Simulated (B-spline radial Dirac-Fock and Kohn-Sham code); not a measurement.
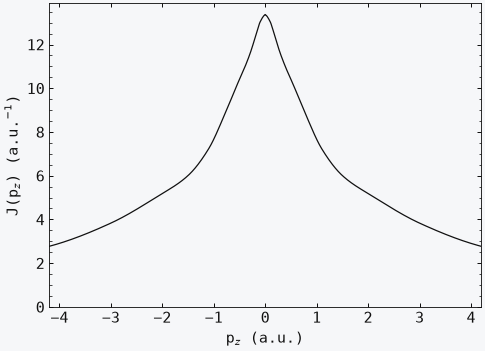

Fig. 1. The total Compton profile J(pz). The figure is for the thorium atom in the configuration [Rn] 5f1 6d2 7s1, which is not the ground configuration. The calculation used the impulse approximation on the Dirac–Fock momentum density (average of configuration) (a B-spline radial code).

Describe what the figure shows.

J(0) = 13.4 a.u.⁻¹; the profile falls to half at pz ≈ 1.3 a.u. and is 5.04 at 2.1 a.u. and 2.77 at 4.2 a.u. Its area over all pz is the number of electrons, 90.
